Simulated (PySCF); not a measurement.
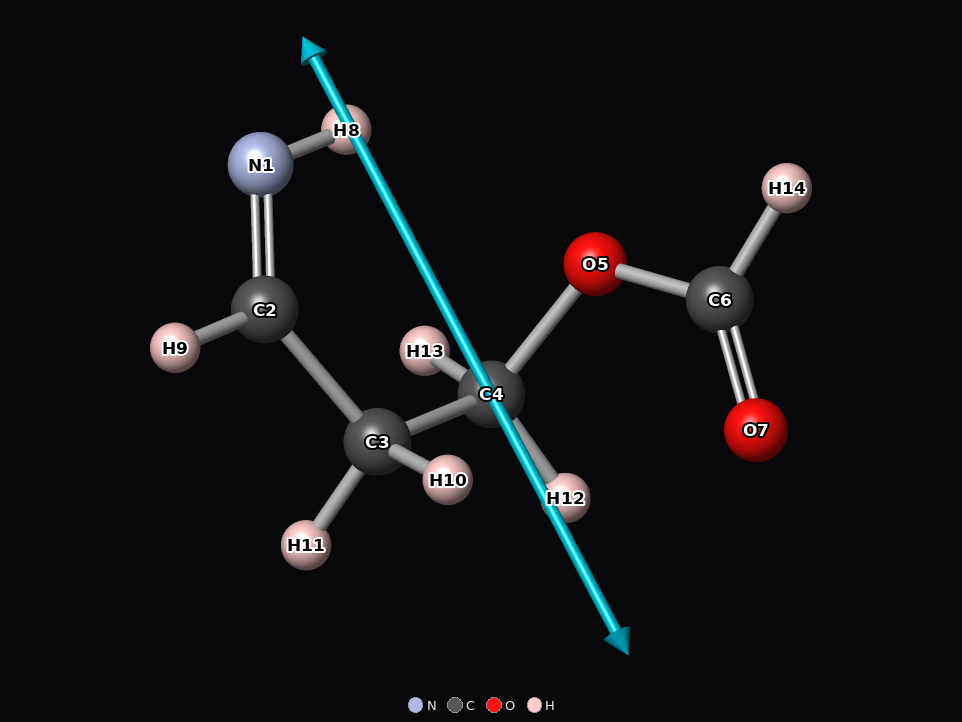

The double arrow shows the direction of the transition dipole to excited singlet state 7 (its length means nothing). The geometry was computed by an optimisation with GFN2-xTB. No frequency run is at hand to confirm it as a minimum. Method: TDDFT ωB97X-D/def2-SVPD, vertical, gas phase, core orbitals frozen in the response (PySCF 2.14.0).

### Where does the transition lie, and how strong is it?

8.44 eV (147 nm), oscillator strength 0.13, mainly HOMO−2 → LUMO+1 (weight 0.56); transition dipole 2.04 D.

Run time: the TDDFT wB97X-D/def2-SVPD run behind this (14 atoms in its input) needed 62 s of wall time on one thread of Arm Neoverse N1, with a peak memory of 0.85 GiB. The host was shared, so the time is rough.
